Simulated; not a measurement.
# WSeS and WTeSe side by side

WSeS and WTeSe in single layers of one structure, both calculated with the PBEsol functional and spin–orbit coupling. They differ in one element alone, S and Te, which stand in one column of the periodic table. Each panel has its zero at its own valence-band top.

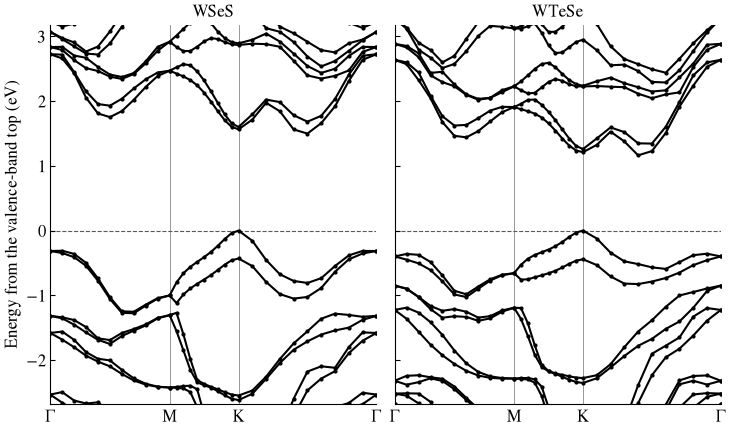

| compound | a (Å) | gap on the path (eV) | kind | valence top | conduction bottom |
| --- | --- | --- | --- | --- | --- |
| WSeS | 3.21 | 1.50 | indirect | K | between K and Γ (about 50 % of the way from K) |
| WTeSe | 3.38 | 1.16 | indirect | K | between K and Γ (about 40 % of the way from K) |

From WSeS to WTeSe the gap falls, from 1.50 to 1.16 eV. Both gaps are indirect on this path. Spin–orbit coupling is included.

What the underlying runs cost (SCF and bands, PBEsol, spin-orbit, 3 atoms, k-mesh 9×9×1, cutoff 420 eV), on shared hosts:

| formula | hardware | wall time |
| --- | --- | --- |
| WSeS | 8 threads of AMD EPYC 9B14 (Zen 4) | 9.1 s |
| TeWSe | 4 threads of Arm Neoverse V1 | 43 s |
